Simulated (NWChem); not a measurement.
Energy and gradient calculation, with input and output: C₂H₄NSi (charge −1)

- system: C₂H₄NSi, charge −1
- method: SVWN5/6-31+G*, RKS (NWChem 7.3.0)

The geometry comes from this level: GFN2-xTB.

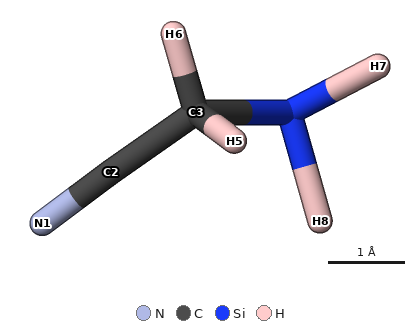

The structure (stick view, seen at a tilt; atoms are numbered from 1 in the order of the input).

### Input file
```python
from ase.io import read
from ase.calculators.nwchem import NWChem

molecule = read('c2h4nsi.xyz')

calc = NWChem(
    label='c2h4nsi',
    theory='dft',
    memory='2200 mb',
    basis='6-31+G*',
    basispar='spherical bse',
    charge=-1,
    dft={'xc': 'slater vwn_5', 'mult': '1', 'grid': 'xfine', 'convergence': 'energy 1e-08', 'iterations': '100', 'mulliken': None},
)
molecule.calc = calc

forces = molecule.get_forces()
e = molecule.get_potential_energy()
print(f"E = {e:.6f} eV")
print("forces (eV/A):")
for s, f in zip(molecule.symbols, forces):
    print(f"{s:2s} {f[0]:10.5f} {f[1]:10.5f} {f[2]:10.5f}")
print("dipole (e A):", molecule.get_dipole_moment().round(4))
```

### File c2h4nsi.xyz
```
8
C2H4NSi
N      1.074570     0.084650     2.358550
C      0.692590     0.336440     1.297840
C      0.204010     0.579900     0.008390
Si    -1.177800    -0.735930    -0.478240
H      1.035420     0.546420    -0.705230
H     -0.261840     1.567640    -0.038230
H     -1.218640    -0.411890    -1.937980
H     -0.348310    -1.967210    -0.505100
```

### File c2h4nsi.nwi
```
title "c2h4nsi"

permanent_dir c2h4nsi

scratch_dir c2h4nsi

start c2h4nsi

geometry units angstrom nocenter noautosym noautoz
  N  1.0745700000000000e+00 8.4650000000000003e-02 2.3585500000000001e+00
  C  6.9259000000000004e-01 3.3644000000000002e-01 1.2978400000000001e+00
  C  2.0401000000000000e-01 5.7989999999999997e-01 8.3899999999999999e-03
  Si -1.1778000000000000e+00 -7.3592999999999997e-01 -4.7824000000000000e-01
  H  1.0354200000000000e+00 5.4642000000000002e-01 -7.0523000000000002e-01
  H  -2.6184000000000002e-01 1.5676399999999999e+00 -3.8230000000000000e-02
  H  -1.2186399999999999e+00 -4.1188999999999998e-01 -1.9379800000000000e+00
  H  -3.4831000000000001e-01 -1.9672099999999999e+00 -5.0509999999999999e-01
end

charge -1

memory 2200 mb

basis spherical bse noprint
   * library 6-31+G*
end

dft
  xc slater vwn_5
  mult 1
  grid xfine
  convergence energy 1e-08
  iterations 100
  mulliken
end

task dft gradient
```

Run as:
```bash
export ASE_NWCHEM_COMMAND="nwchem PREFIX.nwi > PREFIX.nwo"
python run.py
```

### Output
```
E = -11442.278349 eV
forces (eV/A):
N     0.87633   -0.49442    2.32150
C    -0.44799    0.33892   -1.21479
C     0.03857   -0.10732   -0.72762
Si   -1.58437    0.35754    1.07621
H     0.28832    0.08531   -0.26097
H    -0.19952    0.37512   -0.07256
H     0.26441    0.11467   -0.88770
H     0.76429   -0.66988   -0.23407
dipole (e A): [ 0.7504  0.7364 -0.6451]
```

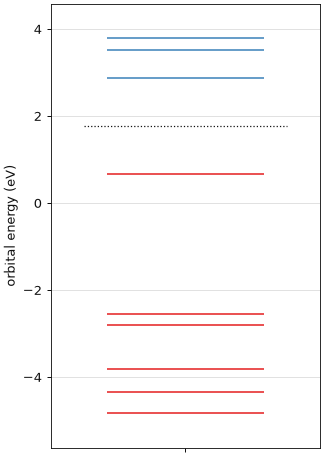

Orbital energies near the frontier; the dotted line parts filled from empty levels, and levels within 0.02 eV of each other stand side by side. Highest filled 0.68 eV, lowest empty 2.89 eV, 2.21 eV apart.

### Summary

| quantity | value |
| --- | --- |
| outcome | converged |
| total energy | −420.495977 hartree |
| basis functions | 84 |
| largest force | 2.530 eV/Å |
| HOMO | 0.68 eV |
| LUMO | 2.89 eV |
| hardware | 1 thread of Intel Xeon (Sapphire Rapids), 16 GiB of memory available, shared host |
| wall time | 26 s |
| peak memory | 0.14 GiB |
